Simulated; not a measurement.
# C$_{3}$H$_{6}$N$_{2}$Si (SMILES [SiH3]n1ccnc1): what the fields show

```xyz
12

Si    1.8376    0.0105    0.0060
N     0.0922   -0.0669   -0.0172
C    -0.7691    0.9577    0.2476
C    -2.0200    0.3997    0.1004
N    -1.9258   -0.9260   -0.2441
C    -0.6355   -1.1796   -0.3078
H     2.4210   -1.3146   -0.3378
H     2.3180    0.4068    1.3566
H     2.3221    1.0144   -0.9787
H    -0.4544    1.9596    0.5087
H    -2.9821    0.8808    0.2238
H    -0.2040   -2.1424   -0.5574
```

Not at a stationary point (largest force 1.3 eV/Å).

All numbers below come from SCF PBE0, Gaussian basis.

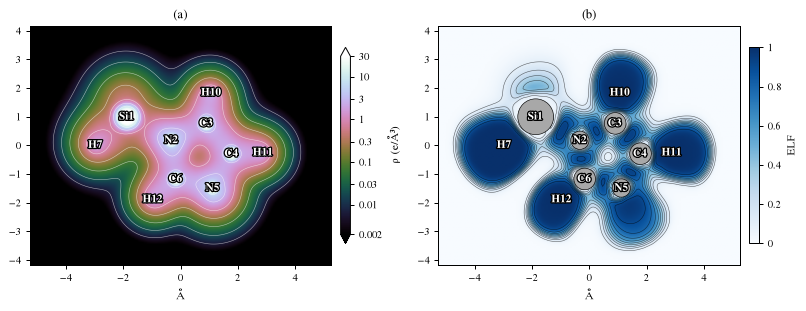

Figure 1. (a) electron density; (b) ELF on the plane of atoms C4, C3 and H10. Grey discs cover the atomic cores in the ELF map.

Interpret the plot.

Answer. The section cuts through Si, N, C and H sites.
C–N (1.32 Å): ρ at the midpoint is about 2.6 e/Å³; the ELF peaks at about 0.90 between the atoms, as expected for a covalent bond.
C–C (1.38 Å): ρ is about 2.1 e/Å³ halfway; the ELF peaks at about 0.95 between the atoms; a covalent bond.
Si–N (1.75 Å): ρ is about 1.1 e/Å³ halfway; the ELF peaks at about 0.95 between the atoms; a polar covalent bond.
C–H (1.08 Å): ρ is about 2 e/Å³ halfway; the ELF climbs to about 1 towards the hydrogen, as it does in any bond to H; a covalent bond by its length.
C–N (1.36 Å): ρ at the midpoint is about 2.3 e/Å³; the ELF peaks at about 0.90 between the atoms (localised, covalent bonding).
The ELF also peaks beside N5, away from the bonds: lone-pair regions.

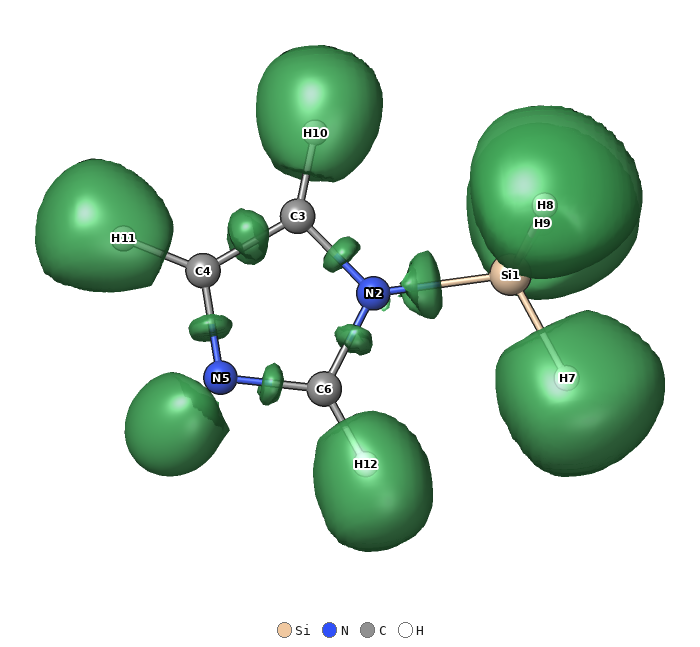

Figure 2. Isosurface of the ELF at 0.85 (green), seen across its widest extent. Core shells and regions of very low density are left out.

What do the ELF domains correspond to?

Answer. At this value the surface marks out one region between bonded C–C atoms (shared pairs), four regions between bonded C–N atoms (shared pairs), one region between bonded N–Si atoms (shared pairs), six regions around hydrogen nuclei and one lobe on N, pointing away from the bonds (lone pairs).

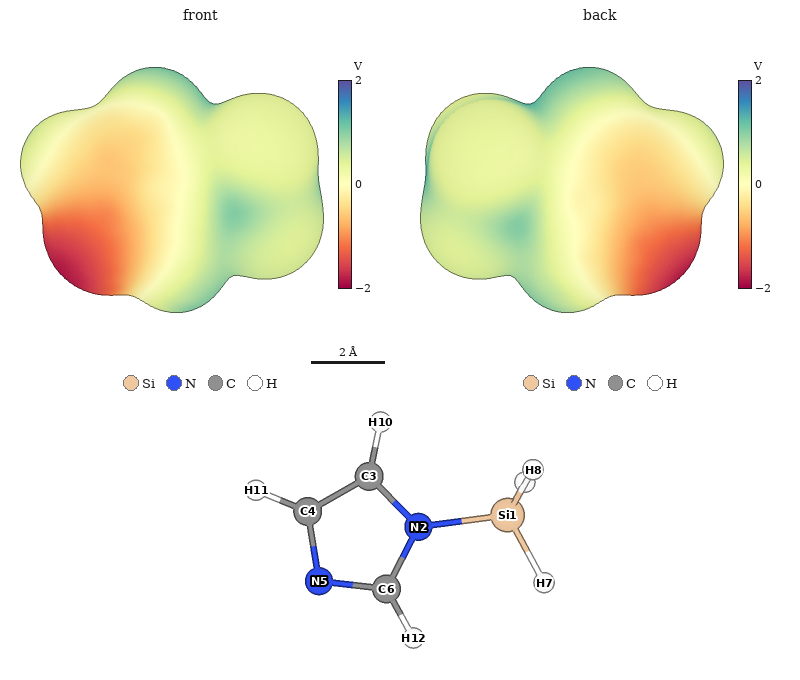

Figure 3. The molecular electrostatic potential painted on the density surface at 0.001 e/bohr³, seen from the front and from behind; red is negative and blue positive. The bare structure is drawn below in the same view.

Where is the surface potential most negative and most positive?

Answer. The most negative region (about −1.8 V) lies over N5, the most positive (about +1.2 V) over Si1 and H10. N5 is a likely acceptor of a hydrogen bond.

The run behind this (12 atoms in its input) took 8 s of wall time on one thread of AMD EPYC 9B14 (Zen 4). The host was shared, and the program was a development build.
